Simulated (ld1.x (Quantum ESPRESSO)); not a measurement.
# Ne: generating and testing a PAW potential

Do these settings give a usable potential? It is generated, then checked for transferability, scattering, ghosts and hardness.

The numbers are computed with ld1.x (Quantum ESPRESSO) 7.5 (PBE, scalar-relativistic, spin-unpolarised reference atom).

**1. Starting point**

The settings as typed:

- element: neon (Ne, Z = 10)
- type: PAW
- frozen core: [He]
- valence charge: 8
- reference configuration: 2s2 2p6
- partial waves: 2s (bound): rcut 0.60, rcutus 0.70 bohr; 2s channel at 2.05 Ry: rcut 0.60, rcutus 0.70 bohr; 2p (bound): rcut 1.55, rcutus 1.75 bohr; 2p channel at -0.2 Ry: rcut 1.55, rcutus 1.75 bohr; 3d channel at 0.35 Ry: rcut 1.20, rcutus 1.45 bohr; 3d channel at 0.75 Ry: rcut 1.20, rcutus 1.45 bohr
- local potential: all-electron potential smoothed inside 0.75 bohr (lloc = -1)
- core correction: Bessel-smoothed model core, default radius (core density twice the valence density)
- augmentation charge: BESSEL, radius 0.50 bohr

**2. Generating the potential**

Contents of Ne.in:

```
 &input
   title='Ne', zed=10., rel=1, dft='PBE', iswitch=3,
   config='[Ne] 3d-2',
   nld=3, rlderiv=1.90, eminld=-5.0, emaxld=5.0, deld=0.02
 /
 &inputp
   pseudotype=3, lpaw=.true., tm=.true., lloc=-1, rcloc=0.75,
   nlcc=.true., new_core_ps=.true.,
   which_augfun='BESSEL', rmatch_augfun=0.50,
   file_pseudopw='Ne.UPF', file_wfcaegen='ae.wfc', file_wfcncgen='nc.wfc', file_beta='beta', file_chi='chi', file_wfcusgen='us.wfc'
 /
6
2S  1  0   2.00   0.00  0.60  0.70  0.0
2S  1  0   0.00   2.05  0.60  0.70  0.0
2P  2  1   6.00   0.00  1.55  1.75  0.0
2P  2  1   0.00  -0.20  1.55  1.75  0.0
3D  3  2  -2.00   0.35  1.20  1.45  0.0
3D  3  2  -2.00   0.75  1.20  1.45  0.0
 &test
   configts(1)='2s2 2p6'
 /
```

Started as:

```bash
$ ld1.x < Ne.in > Ne.out
```

Output in Ne.out (without the banner and most projector matrices):

```text
     Program LD1 v.7.5
     --------------------------- All-electron run ----------------------------

     Ne
     scalar relativistic calculation

     atomic number is 10.00
     dft =PBE   lsd =0 sic =0 latt =0  beta=0.20 tr2=1.0E-14
     Exchange-correlation= PBE
                           (   1   4   3   4   0   0   0)
     mesh =1113 r(mesh) =  99.22747 a.u. xmin = -7.00 dx = 0.01250
     1 Ry =  13.60569312 eV, c = 137.03599908

     n l     nl                  e(Ry)          e(Ha)          e(eV)
     1 0     1S 1( 2.00)       -61.0630       -30.5315      -830.8043
     2 0     2S 1( 2.00)        -2.6757        -1.3379       -36.4051
     2 1     2P 1( 6.00)        -0.9800        -0.4900       -13.3342

     final scf error:  2.6E-15 reached in  30 iterations

     Etot =    -258.027612 Ry,    -129.013806 Ha,   -3510.644510 eV

     Ekin =     257.961006 Ry,     128.980503 Ha,    3509.738283 eV
     Encl =    -623.012868 Ry,    -311.506434 Ha,   -8476.521890 eV
     Eh   =     131.806734 Ry,      65.903367 Ha,    1793.321974 eV
     Exc  =     -24.782484 Ry,     -12.391242 Ha,    -337.182876 eV

     normalization and overlap integrals

     s(1S/1S) =  1.000000  <r> =   0.1579  <r2> =    0.0337  r(max) =   0.1025
     s(2S/2S) =  1.000000  <r> =   0.8970  <r2> =    0.9830  r(max) =   0.6770
     s(2P/2P) =  1.000000  <r> =   0.9815  <r2> =    1.2988  r(max) =   0.6203

     ------------------------ End of All-electron run ------------------------

     --------------------- Generating PAW atomic setup --------------------

      Generating local potential from pseudized AE potential:
      Matching radius rcloc =   0.7500

      Local pseudo, rcloc= 0.758 Estimated cut-off energy=    42.75 Ry

      Computing core charge for nlcc:

       r > 0.24 : true rho core
      Core charge pseudized with two Bessel functions
      Integrated core pseudo-charge :   1.51
      Wfc-us  2S rcutus= 0.703  Estimated cut-off energy=    90.53 Ry
      Wfc-us  2S rcutus= 0.703  Estimated cut-off energy=   100.10 Ry
      Wfc-us  2P rcutus= 1.729  Estimated cut-off energy=    27.21 Ry
      Wfc-us  2P rcutus= 1.729  Estimated cut-off energy=    45.97 Ry
      Wfc-us  3D rcutus= 1.451  Estimated cut-off energy=    48.13 Ry
      Wfc-us  3D rcutus= 1.451  Estimated cut-off energy=    48.47 Ry

     Required augmentation: BESSEL   radius:    0.500000
     Suggested rho cutoff for augmentation: 394.72 Ry

     Estimated PAW energy =  -82.026216 Ryd

     The PAW screened D coefficients
     3.22424     2.91133     0.00000     0.00000     0.00000     0.00000
     2.91133     2.63296     0.00000     0.00000     0.00000     0.00000
     0.00000     0.00000    -1.07202    -0.48817     0.00000     0.00000
     0.00000     0.00000    -0.48817    -0.30829     0.00000     0.00000
     0.00000     0.00000     0.00000     0.00000    -0.00524    -0.00553
     0.00000     0.00000     0.00000     0.00000    -0.00553    -0.00570

     The PAW descreened D coefficients (US)
     2.68322     2.27826     0.00000     0.00000     0.00000     0.00000
     2.27826     1.95317     0.00000     0.00000     0.00000     0.00000
     0.00000     0.00000    15.53706     7.90284     0.00000     0.00000
     0.00000     0.00000     7.90284     3.74556     0.00000     0.00000
     0.00000     0.00000     0.00000     0.00000    -0.00528     0.00157
     0.00000     0.00000     0.00000     0.00000     0.00157     0.00892

     ------------------- End of pseudopotential generation -------------------

     [... the all-electron block is printed once more ...]


     Computing logarithmic derivative in   1.89873
     Computing logarithmic derivative in   1.89873
     Computing the partial wave expansion
     R is outside the sphere for l=    0 j= 0.00
     R is outside the sphere for l=    0 j= 0.00
     R is outside the sphere for l=    1 j= 0.00
     R is outside the sphere for l=    1 j= 0.00
     R is outside the sphere for l=    2 j= 0.00
     R is outside the sphere for l=    2 j= 0.00

     ---------------------- Testing the pseudopotential ----------------------

     Ne
     scalar relativistic calculation

     atomic number is 10.00   valence charge is  8.00
     dft = SLA  PW   PBX  PBC   lsd =0 sic =0 latt =0  beta=0.20 tr2=1.0E-14
     mesh =1113 r(mesh) =  99.22747 xmin = -7.00 dx = 0.01250

     n l     nl             e AE (Ry)        e PS (Ry)    De AE-PS (Ry)
     1 0     2S   1( 2.00)       -2.67573       -2.67580        0.00007
     2 1     2P   1( 6.00)       -0.98004       -0.98004       -0.00000

     eps = 6.2E-15  iter =  6

     Etot =    -258.027612 Ry,    -129.013806 Ha,   -3510.644510 eV
     Etotps =   -82.026360 Ry,     -41.013180 Ha,   -1116.025481 eV

     Ekin =      72.696974 Ry,      36.348487 Ha,     989.092718 eV
     Encl =    -192.211659 Ry,     -96.105829 Ha,   -2615.172844 eV
     Ehrt =      62.270807 Ry,      31.135404 Ha,     847.237497 eV
     Ecxc =     -24.782483 Ry,     -12.391241 Ha,    -337.182852 eV
     (Ecc =      -6.833578 Ry,      -3.416789 Ha,     -92.975564 eV)

     ---------------------- End of pseudopotential test ----------------------
```

Wall time 0.9 s (1 thread, shared host). (Generation and the later configuration tests together.)

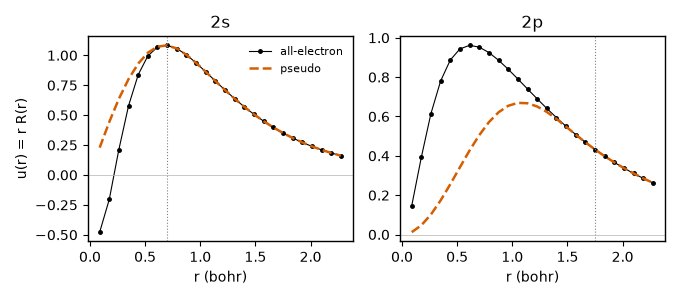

All-electron and pseudo partial waves (2s, 2p), with the matching radii dotted. The curves join 26 sampled radii.

**3. Testing the new file in other configurations**

Contents of Ne.test.in:

```
 &input
   title='Ne', zed=10., rel=1, dft='PBE', iswitch=2,
   config='[Ne] 3d-2'
 /
 &test
   file_pseudo='Ne.UPF', nconf=7,
   configts(1)='2s2 2p6',
   configts(2)='2s2 2p5',
   configts(3)='2s2 2p4',
   configts(4)='2s2 2p3',
   configts(5)='2s2 2p5.5',
   configts(6)='2s2 2p2',
   configts(7)='2s1 2p6'
 /
```

Started as:

```bash
$ ld1.x < Ne.test.in > Ne.test.out
```

Ne.test.out, the pseudopotential blocks:

```text
     ---------------------- Testing the pseudopotential ----------------------

     Ne
     scalar relativistic calculation

     atomic number is 10.00   valence charge is  8.00
     dft =SLA  PW   PBX  PBC   lsd =0 sic =0 latt =0  beta=0.20 tr2=1.0E-14
     mesh =1113 r(mesh) =  99.22747 xmin = -7.00 dx = 0.01250

     n l     nl             e AE (Ry)        e PS (Ry)    De AE-PS (Ry)
     1 0     2S   1( 2.00)       -2.67573       -2.67580        0.00007
     2 1     2P   1( 6.00)       -0.98004       -0.98004       -0.00000

     eps = 6.3E-15  iter =  6

     Etot =    -258.027612 Ry,    -129.013806 Ha,   -3510.644510 eV
     Etotps =   -82.026360 Ry,     -41.013180 Ha,   -1116.025481 eV

     Ekin =      72.696974 Ry,      36.348487 Ha,     989.092718 eV
     Encl =    -192.211659 Ry,     -96.105829 Ha,   -2615.172844 eV
     Ehrt =      62.270807 Ry,      31.135404 Ha,     847.237497 eV
     Ecxc =     -24.782483 Ry,     -12.391241 Ha,    -337.182852 eV
     (Ecc =      -6.833578 Ry,      -3.416789 Ha,     -92.975564 eV)

     ---------------------- End of pseudopotential test ----------------------

     ---------------------- Testing the pseudopotential ----------------------

     Ne
     [...]
     n l     nl             e AE (Ry)        e PS (Ry)    De AE-PS (Ry)
     1 0     2S   1( 2.00)       -4.09021       -4.07760       -0.01262  !
     2 1     2P   1( 5.00)       -2.37221       -2.30789       -0.06432  !

     eps = 6.8E-15  iter = 33

     Etot =    -256.375699 Ry,    -128.187850 Ha,   -3488.169091 eV
     Etotps =   -80.398992 Ry,     -40.199496 Ha,   -1093.884017 eV
     dEtot_ae =       1.651913 Ry
     dEtot_ps =       1.627368 Ry,   Delta E=       0.024545 Ry

     [...]
     ---------------------- End of pseudopotential test ----------------------
```

5 tests gave no usable energy difference (2s2 2p4; 2s2 2p3; 2s2 2p5.5; 2s2 2p2; others); the test run stopped with "negative rho".

The tests as a table, with energies relative to 2s2 2p6.

| valence configuration | charge | ΔE all-electron (eV) | error AE − PS (meV) |
| --- | --- | --- | --- |
| 2s2 2p5 | +1 | 22.475 | +334 |

**4. Logarithmic derivatives**

Taken from the files of the generation run. The phase is arctan(r·u′/u) with u = r·R, unwrapped, with energies in Ry. A pole is an energy at which the radial function vanishes at the test radius. The pseudo phase is shifted by a multiple of π to meet the all-electron one at the reference energy. Levels narrower than the energy grid can be missing from the poles. Left out: d, where the overlap operator is not positive , so their phases aren't trusted. The last column is the largest difference on the grid between −1 and +1 Ry.

| channel | radius (bohr) | reference (Ry) | poles AE | poles PS | window around the reference with phases within 0.05 rad (Ry) | largest difference near zero (rad) |
| --- | --- | --- | --- | --- | --- | --- |
| s | 1.90 | -2.68 | -2.40 | -2.40 | the whole range | 0.000 |
| p | 1.90 | -0.98 | -0.59 | -0.59, 3.50 | below 1.6 | 0.007 |

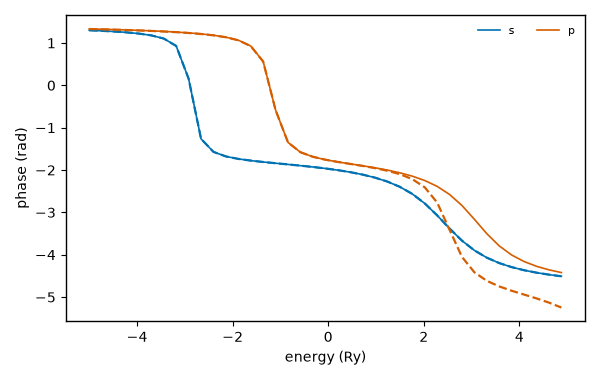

All-electron (solid) and pseudo (dashed) phases against energy.

**5. Plane-wave convergence, by spherical Bessel functions**

This step uses the generator's waves and projectors in a separate script. Basis: spherical Bessel functions vanishing at 20 bohr, q² up to the cutoff; potential fixed at the reference.

No cutoffs are read. The overlap operator is not positive in d (lowest eigenvalue -0.725), so the test is not defined there. The ghost test is not conclusive.

**6. Results**

| quantity | value |
| --- | --- |
| cutoffs | not determined |
| bound ghosts | not determined |
| largest test error (AE − PS) | +334 meV, for 2s2 2p5 (5 tests unsolved) |
| largest phase difference near zero energy, channels read | 0.007 rad |
| lowest eigenvalue of the overlap (Bessel basis) | -0.725 (d) |

What this shows: The overlap operator is not positive definite in d, so a plane-wave run would break down once the basis is large enough. By total energies transferability is poor: the largest error is 334 meV on 22.5 eV, for 2s2 2p5. The test run broke off, so later configurations gave nothing; the verdict rests on few tests. No cutoffs are read. Ghosts could not be judged. Near zero energy the phases of the channels with partial waves that could be evaluated agree within 0.007 rad.
